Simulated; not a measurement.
Si$_{2}$NH$_{8}$Cl: geometry relaxation (part 1 of 2)

- system: Si$_{2}$NH$_{8}$Cl
- method: UKS B3LYP-D4/cc-pVDZ

The input holds or restrains some coordinates. It belongs to a series of runs on one base structure; here: pulled along the bonds that form and break, towards end B. Figures and captions count atoms from 1; the log counts them from 0 in places.

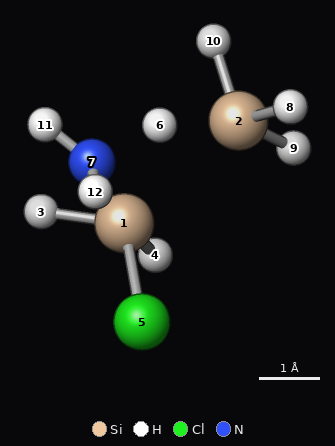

The input geometry (ball-and-stick view, seen at a tilt; atoms are numbered from 1 in the order of the input). Bond lengths as drawn: Cl–Si 2.04 Å, H–N 1.01 Å and H–Si 1.46 to 1.49 Å.

### Input
```yaml
crystal:
  periodic: [false, false, false]
  atoms:
    - { symbol: Si, position_ang: [-1.195, 0.164, -0.2949] }
    - { symbol: Si, position_ang: [0.6279, -1.2529, 0.8886] }
    - { symbol: H, position_ang: [-1.548, 0.2312, -1.7151] }
    - { symbol: H, position_ang: [-2.2797, -0.7423, 0.173] }
    - { symbol: Cl, position_ang: [-1.7422, 1.8292, 0.7548] }
    - { symbol: H, position_ang: [1.0989, 0.2744, -0.095] }
    - { symbol: "N", position_ang: [0.5651, 1.214, -0.876] }
    - { symbol: H, position_ang: [1.6785, -0.7528, 1.7985] }
    - { symbol: H, position_ang: [-0.1628, -2.1341, 1.7438] }
    - { symbol: H, position_ang: [1.321, -2.1539, -0.0453] }
    - { symbol: H, position_ang: [0.9193, 1.177, -1.8252] }
    - { symbol: H, position_ang: [0.717, 2.1462, -0.5072] }
magnetization:
  spin_polarized: true
basis:
  gaussian: { orbitals: cc-pVDZ }
hamiltonian:
  xc: b3lyp
  dispersion: d4
relax:
  f_tol: 0.15
  max_steps: 25
  restrain:
    - { distance: [0, 6], at: 1.82, k: 30.0 }
    - { distance: [5, 1], at: 1.42, k: 30.0 }
    - { distance: [0, 1], at: 3.52, k: 30.0 }
    - { distance: [5, 6], at: 2.32, k: 30.0 }
output:
  orbitals: {}
```

Run on 4 threads of Arm Neoverse N1, 16 GiB of memory available, shared host.

Command:
```bash
dft run input.yaml --threads 4 --pin off --max-ram 5120MiB --backend cpu --events-out ev --progress --plain --runs-dir out
```

### Output
```
The last accepted step is kept in [file] (removed where the run ends without a failure and the disk answers)
Engine: dft, aarch64-unknown-linux-gnu
Functional definition: B3LYP
  parameter a0 = 0.2
  parameter ax = 0.72
  parameter ac = 0.81
  exchange = (1 - a0 - ax)*slater_x + ax*b88_x + a0*exact_x
  correlation = (1 - ac)*vwn_rpa_c + ac*lyp_c
1205 factors; integrals over basis functions are off by at most 3.4e-4 eV
mean field evaluation 1: about -29893.6731 eV, gradient 3.3e1 eV
mean field evaluation 2: about -29883.8393 eV, gradient 5.5e1 eV
mean field evaluation 4: about -29898.3688 eV, gradient 1.5e0 eV
mean field evaluation 8: about -29898.4003 eV, gradient 2.9e-2 eV
mean field evaluation 16: about -29898.4003 eV, gradient 2.8e-5 eV
mean field -29898.40034198 eV, -1098.7459467040 hartree, gradient 2.8e-5 eV, S^2 0.000000; 0 other end points of the search recorded, 0 dependent functions left out
the calculation of the forces begins
reference -29898.40064486 eV, -1098.7459578349 hartree; 30, 30 occupied and 78, 78 virtual orbitals, 1205 factors
relax step   1: F+E_penalty+E_count = -29898.87241075 eV  Δ(F+E_penalty+E_count) = +0.000e0 eV  max|allowed force component| = 3.662e0 eV/Å  E_restraint = 32.02485088 eV  max|allowed force component, restraints' pulls added| = 2.835e1 eV/Å  Δτ_max = 0.0000 Å  (29 SCF iters, accepted)
  distance Si 0 - N 6 = 2.1303 Å
  distance H 5 - Si 1 = 1.8767 Å
  distance Si 0 - Si 1 = 2.5945 Å
  distance H 5 - N 6 = 1.3333 Å
these checks for a lower state are left out or cut short: starts, cluster_reference, orbital_swaps, neighbouring_geometries, increment
1205 factors; integrals over basis functions are off by at most 3.2e-4 eV
mean field -29897.07394944 eV, -1098.6972026773 hartree, gradient 9.2e-6 eV, S^2 0.000000; 0 other end points of the search recorded, 0 dependent functions left out
[... from here on the field's lines of each further geometry are left out, up to the last ...]
relax step   2: F+E_penalty+E_count = -29897.53908314 eV  Δ(F+E_penalty+E_count) = +1.333e0 eV  max|allowed force component| = 2.150e0 eV/Å  E_restraint = 15.74218730 eV  max|allowed force component, restraints' pulls added| = 2.069e1 eV/Å  Δτ_max = 0.1949 Å  (38 SCF iters, accepted)
relax step   3: F+E_penalty+E_count = -29897.29664119 eV  Δ(F+E_penalty+E_count) = +2.424e-1 eV  max|allowed force component| = 3.009e0 eV/Å  E_restraint = 5.58733121 eV  max|allowed force component, restraints' pulls added| = 1.207e1 eV/Å  Δτ_max = 0.1949 Å  (36 SCF iters, accepted)
relax step   4: F+E_penalty+E_count = -29898.49993136 eV  Δ(F+E_penalty+E_count) = -1.203e0 eV  max|allowed force component| = 2.538e0 eV/Å  E_restraint = 0.30703285 eV  max|allowed force component, restraints' pulls added| = 2.538e0 eV/Å  Δτ_max = 0.1947 Å  (34 SCF iters, accepted)
relax step   5: F+E_penalty+E_count = -29899.79587874 eV  Δ(F+E_penalty+E_count) = -1.296e0 eV  max|allowed force component| = 3.132e0 eV/Å  E_restraint = 0.02019351 eV  max|allowed force component, restraints' pulls added| = 2.676e0 eV/Å  Δτ_max = 0.1946 Å  (29 SCF iters, accepted)
relax step   6: F+E_penalty+E_count = -29900.66490287 eV  Δ(F+E_penalty+E_count) = -8.690e-1 eV  max|allowed force component| = 8.967e-1 eV/Å  E_restraint = 0.03675275 eV  max|allowed force component, restraints' pulls added| = 8.967e-1 eV/Å  Δτ_max = 0.1946 Å  (28 SCF iters, accepted)
relax step   7: F+E_penalty+E_count = -29900.99476158 eV  Δ(F+E_penalty+E_count) = -3.299e-1 eV  max|allowed force component| = 1.108e0 eV/Å  E_restraint = 0.04361071 eV  max|allowed force component, restraints' pulls added| = 8.890e-1 eV/Å  Δτ_max = 0.2000 Å  (27 SCF iters, accepted)
relax step   8: F+E_penalty+E_count = -29901.20162800 eV  Δ(F+E_penalty+E_count) = -2.069e-1 eV  max|allowed force component| = 1.090e0 eV/Å  E_restraint = 0.03815700 eV  max|allowed force component, restraints' pulls added| = 3.102e-1 eV/Å  Δτ_max = 0.1988 Å  (28 SCF iters, accepted)
relax step   9: F+E_penalty+E_count = -29901.27559857 eV  Δ(F+E_penalty+E_count) = -7.397e-2 eV  max|allowed force component| = 1.154e0 eV/Å  E_restraint = 0.04451391 eV  max|allowed force component, restraints' pulls added| = 2.177e-1 eV/Å  Δτ_max = 0.1939 Å  (28 SCF iters, accepted)
relax step  10: F+E_penalty+E_count = -29901.33609566 eV  Δ(F+E_penalty+E_count) = -6.050e-2 eV  max|allowed force component| = 1.269e0 eV/Å  E_restraint = 0.05699382 eV  max|allowed force component, restraints' pulls added| = 5.016e-1 eV/Å  Δτ_max = 0.1942 Å  (27 SCF iters, accepted)
relax step  11: F+E_penalty+E_count = -29901.36538545 eV  Δ(F+E_penalty+E_count) = -2.929e-2 eV  max|allowed force component| = 1.248e0 eV/Å  E_restraint = 0.04421121 eV  max|allowed force component, restraints' pulls added| = 3.449e-1 eV/Å  Δτ_max = 0.1909 Å  (26 SCF iters, accepted)
relax step  12: F+E_penalty+E_count = -29901.38286990 eV  Δ(F+E_penalty+E_count) = -1.748e-2 eV  max|allowed force component| = 9.267e-1 eV/Å  E_restraint = 0.03619846 eV  max|allowed force component, restraints' pulls added| = 2.091e-1 eV/Å  Δτ_max = 0.1998 Å  (27 SCF iters, accepted)
the calculation of the forces begins
reference -29900.95587865 eV, -1098.8398609446 hartree; 30, 30 occupied and 78, 78 virtual orbitals, 1205 factors
relax step  13: F+E_penalty+E_count = -29901.39341360 eV  Δ(F+E_penalty+E_count) = -1.054e-2 eV  max|allowed force component| = 1.067e0 eV/Å  E_restraint = 0.03311549 eV  max|allowed force component, restraints' pulls added| = 8.928e-2 eV/Å  Δτ_max = 0.1230 Å  (28 SCF iters, accepted)
```

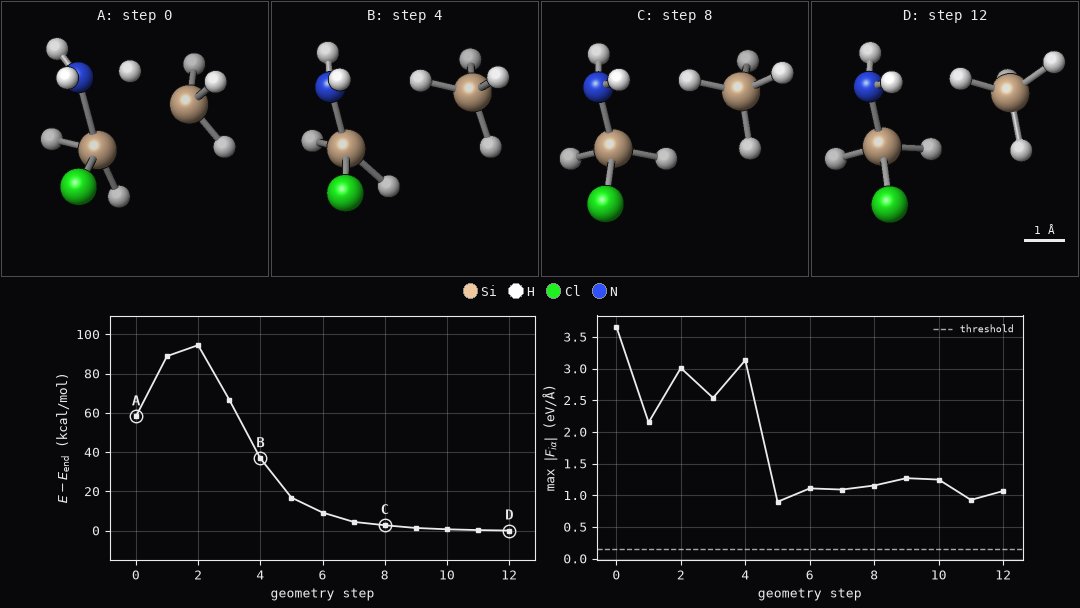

Frames of the restrained relaxation (ball-and-stick view, seen at a tilt) above the curves, on which the letters mark them (the first geometry is step 0 here and step 1 in the log).

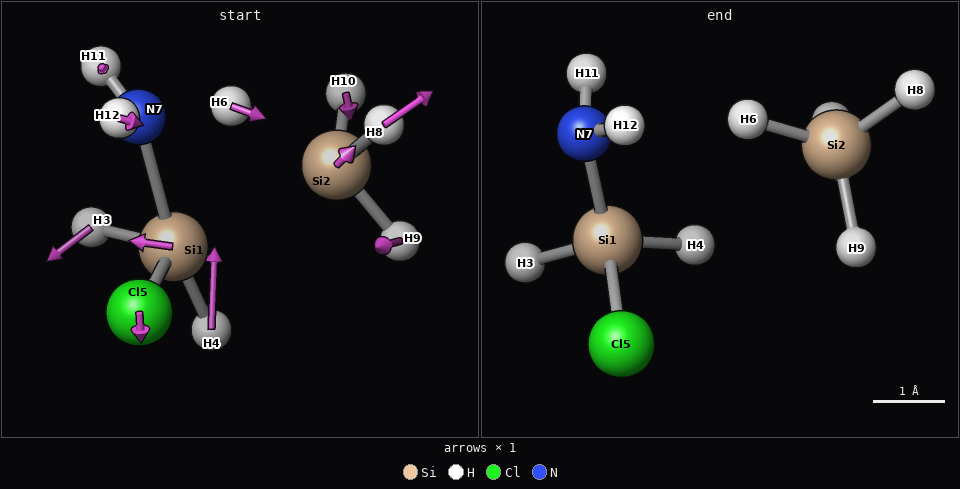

Before (left) and after (right) the restrained relaxation, at one scale (ball-and-stick view, seen at a tilt). The pink arrows give the displacements, at true length. The atom that moves furthest after the best rigid fit is H4 (1.21 Å). By element the largest moves are H 1.21 Å, Si 0.65 Å, N 0.54 Å, Cl 0.52 Å. Distances before and after: Si2–H6 1.877 → 1.448 Å, Si1–N7 2.130 → 1.786 Å, Si1–Cl5 2.043 → 2.095 Å, Si2–H10 1.471 → 1.495 Å. New bonds form: Si2–H6 (1.88 → 1.45 Å). Among the angles that change: H4–Si1–N7 171.0° → 117.8°, H3–Si1–N7 85.0° → 108.8°, Cl5–Si1–N7 87.7° → 105.4°. Over 12 geometry steps the energy falls by 58.1 kcal/mol. The largest force component goes from 3.7 to 1.1 eV/Å. (Atoms are counted from 1 in the order of the input.)

```
  distance Si 0 - N 6 = 1.7862 Å
  distance H 5 - Si 1 = 1.4480 Å
  distance Si 0 - Si 1 = 3.5319 Å
  distance H 5 - N 6 = 2.3319 Å
1205 factors; integrals over basis functions are off by at most 5.8e-4 eV
mean field -29900.95557839 eV, -1098.8398499102 hartree, gradient 1.6e-5 eV, S^2 0.000000; 1 other end points of the search recorded, 0 dependent functions left out
the calculation of the forces begins
reference -29900.95587865 eV, -1098.8398609446 hartree; 30, 30 occupied and 78, 78 virtual orbitals, 1205 factors
Total energy: -29901.39371386 eV, -1098.8559510918 hartree
Atom 0 at    -1.310369     0.573580    -0.802953 Å, force     0.565136     0.709218    -0.383137 eV/Å
Atom 1 at     1.035009    -1.238250     1.118200 Å, force     0.188666    -0.959254     0.623224 eV/Å
Atom 2 at    -2.183825     0.627339    -2.007209 Å, force    -0.003152     0.011045    -0.020208 eV/Å
Atom 3 at    -1.173173    -0.847559    -0.372192 Å, force    -0.005276    -0.002689     0.001236 eV/Å
Atom 4 at    -2.242780     1.581597     0.779324 Å, force     0.017664    -0.043401    -0.001414 eV/Å
Atom 5 at     1.111938     0.033705     0.430446 Å, force     0.211371     0.491169    -0.117215 eV/Å
Atom 6 at     0.184764     1.493102    -1.134183 Å, force    -1.066693    -0.218886    -0.012260 eV/Å
Atom 7 at     2.261135    -1.437257     1.954571 Å, force     0.007246    -0.001550     0.001384 eV/Å
Atom 8 at    -0.167233    -1.295831     2.001185 Å, force     0.001957     0.024040    -0.005711 eV/Å
Atom 9 at     0.964453    -2.327984     0.097277 Å, force    -0.000480    -0.022046     0.007075 eV/Å
Atom 10 at     0.844541     1.052026    -1.773394 Å, force     0.044487     0.004019    -0.003690 eV/Å
Atom 11 at     0.675541     1.785531    -0.291073 Å, force     0.039073     0.008336    -0.089283 eV/Å
Dipole moment:     0.337150    -0.184168    -0.225568 e Å
```

### Trajectory as extended XYZ (Å, eV, eV/Å), 13 frames, from step=1 to step=13
```
12
Properties=species:S:1:pos:R:3:forces:R:3 step=1 energy=-29898.87241
Si   -1.1950    0.1640   -0.2949    0.6790  -1.1359  -0.0272
Si    0.6279   -1.2529    0.8886   -1.0456  -0.6140   0.0165
H    -1.5480    0.2312   -1.7151   -0.0498  -0.1377  -0.6814
H    -2.2797   -0.7423    0.1730   -0.2245  -0.4481   0.2463
Cl   -1.7422    1.8292    0.7548   -0.4692   1.3413   0.9185
H     1.0989    0.2744   -0.0950   -1.1818   3.6622  -2.7745
N     0.5651    1.2140   -0.8760    1.5613  -2.7194   2.3669
H     1.6785   -0.7528    1.7985    0.4000   0.5105   0.1859
H    -0.1628   -2.1341    1.7438   -0.4738  -0.4059   0.4458
H     1.3210   -2.1539   -0.0453    0.3383  -0.3366  -0.4638
H     0.9193    1.1770   -1.8252    0.2756  -0.1745  -0.4871
H     0.7170    2.1462   -0.5072    0.1904   0.4582   0.2540
12
Properties=species:S:1:pos:R:3:forces:R:3 step=2 energy=-29897.53908
Si   -1.2666    0.2780   -0.3824    1.8839  -0.8834   0.7865
Si    0.7530   -1.2946    0.9283   -1.7028  -0.2676  -0.5301
H    -1.5554    0.2328   -1.7443   -0.8133  -0.0839  -2.1504
H    -2.2764   -0.7393    0.1710    0.6441  -0.0390  -0.0052
Cl   -1.7507    1.8516    0.7671   -0.8346   1.6489   1.2123
H     1.1267    0.1205    0.0213   -1.9903   1.4328  -1.1597
N     0.4623    1.2609   -0.9244    1.2668  -1.7578   1.4161
H     1.6988   -0.7424    1.8127    1.5723   0.4373   1.3712
H    -0.1625   -2.1357    1.7460   -0.2828   0.0752   0.1114
H     1.3324   -2.1649   -0.0561    0.7707  -0.9840  -0.6393
H     0.9204    1.1786   -1.8321   -0.2471   0.0129  -0.3692
H     0.7178    2.1543   -0.5071   -0.2670   0.4086  -0.0436
```

Run time: the B3LYP-D4/cc-pVDZ relaxation behind this (12 atoms in its input) took 68 s (wall time) on 4 threads of Arm Neoverse N1. The machine was shared with other jobs. The program was a development build.
